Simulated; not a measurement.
CH2BrGe (SMILES [CH2]=[Ge][Br]) (doublet)

The calculation's input:

```
crystal:
  periodic: [false, false, false]
  atoms:
    - {symbol: C, position_ang: [0.732367, -0.203300, 1.032766]}
    - {symbol: Br, position_ang: [-1.851951, -0.452910, -0.859525]}
    - {symbol: Ge, position_ang: [-0.015515, 0.948950, -0.355571]}
    - {symbol: H, position_ang: [0.298128, -1.162452, 1.344514]}
    - {symbol: H, position_ang: [1.649031, 0.081873, 1.569018]}
basis:
  gaussian:
    orbitals: def2-TZVPD
magnetization:
  spin_polarized: true
  initial_magnetization: 1
hamiltonian:
  xc: pbe0
output: {forces: true, orbitals: {seedname: orbitals}}
```

Run with:

```sh
dft run input.yaml --threads 1 --pin off --max-ram 2610MiB --events-out events.jsonl --progress --plain --runs-dir runs
```

Geometry: PBE0-D3(BJ)/def2-SVP.

Method: isolated molecule in a Gaussian basis; Kohn-Sham density functional theory, functional PBE0.

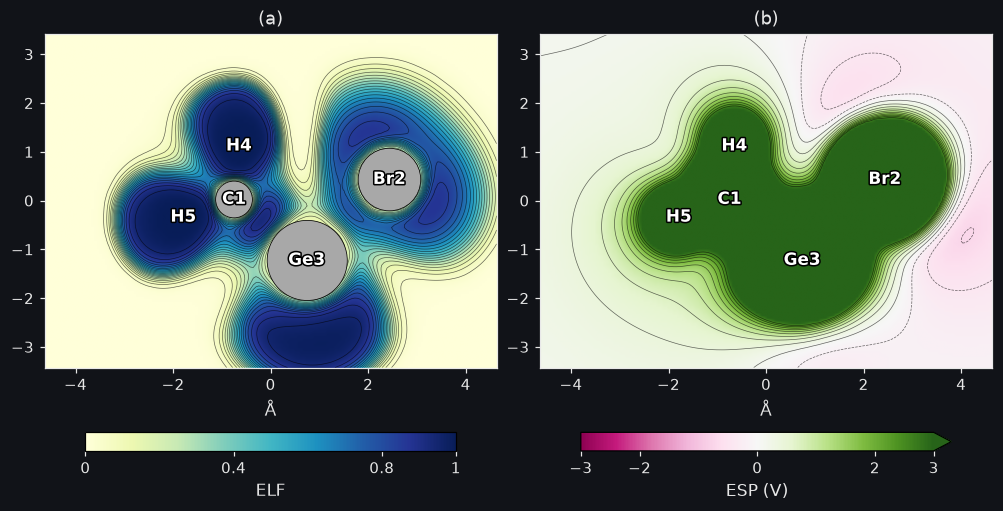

Figure 1. (a) electron localisation function; (b) electrostatic potential on the molecular plane. Grey discs cover the atomic cores in the ELF map.

### Interpret the plot.

- The plane passes through C, Br, Ge and H nuclei.
- C–Ge (1.95 Å): the ELF peaks at about 0.95 in the valence shell of C, 0.7 Å from its nucleus, and is about 0.65 at the midpoint.
- Ge–Br (2.36 Å): the ELF peaks at about 0.75 in the valence shell of Br, 1.0 Å from its nucleus, and is about 0.70 at the midpoint.
- C–H (1.10 Å): the ELF climbs to about 1 towards the hydrogen, as it does in any bond to H; an ordinary covalent bond to hydrogen.
- The ELF also peaks beside Br2, away from the bonds: non-bonding electrons, paired or unpaired.
- In this plane, outside the dense part of the molecule, the potential is most negative (−0.7 V) near Br2.

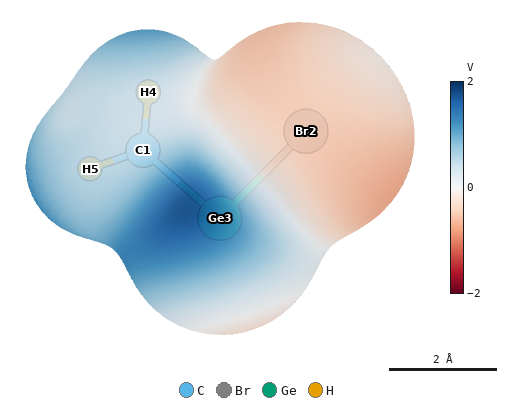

Figure 2. The electrostatic potential painted on the density surface at 0.002 e/bohr³, seen at a tilt; the colour scale runs from red (negative) to blue (positive).

### Where is the surface potential most negative and most positive?

The most negative region (about −0.7 V) lies over Br2, the most positive (about +1.7 V) over Ge3.

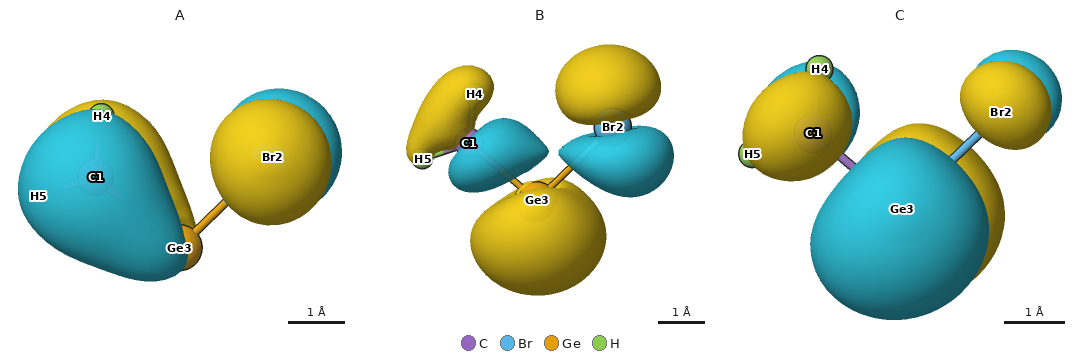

Figure 3. Three frontier orbitals at ±0.08 Å⁻³ᐟ² (yellow and cyan are the two phases), in no order.

### Which picture is the HOMO−1, the HOMO and the LUMO? All are α orbitals.

A is the HOMO−1 (α) (−7.70 eV). It lies mainly on C1 (about 50 %), Br2 (about 25 %) and Ge3 (about 15 %); it changes sign across the molecular plane (π type); π-antibonding (a node) across Br2–Ge3. B is the HOMO (α) (−7.19 eV). Its weight (Hirshfeld) is mainly on Ge3 (about 50 %), Br2 (about 30 %) and C1 (about 15 %); it is symmetric in the molecular plane (an in-plane orbital: σ, lone-pair or in-plane π type). C is the LUMO (α) (−2.25 eV). It lies mainly on Ge3 (about 70 %), C1 (about 15 %) and Br2 (about 10 %); it changes sign across the molecular plane (π type).

### What is the gap between the highest occupied and lowest empty α orbitals?

4.94 eV between the orbital energies.

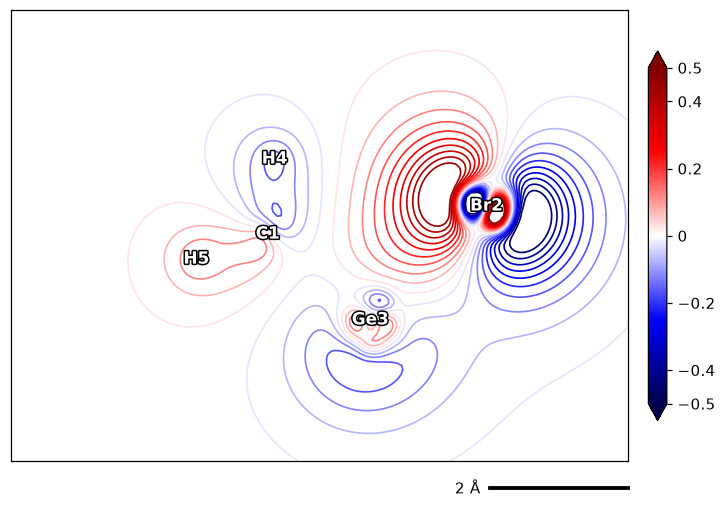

Figure 4. The HOMO−1 (β) on the molecular plane (values in Å⁻³ᐟ²; the overall sign is arbitrary).

### What is the character of this orbital?

Its weight (Hirshfeld) is mainly on Br2 (about 80 %) and Ge3 (about 15 %); it is symmetric in the molecular plane (an in-plane orbital: σ, lone-pair or in-plane π type). Its energy is −8.40 eV.

The run behind this (5 atoms in its input) took 44 s (wall time) on one thread of Intel Xeon at 2.5 GHz (Skylake/Cascade Lake). The host was shared, and the program was a development build.
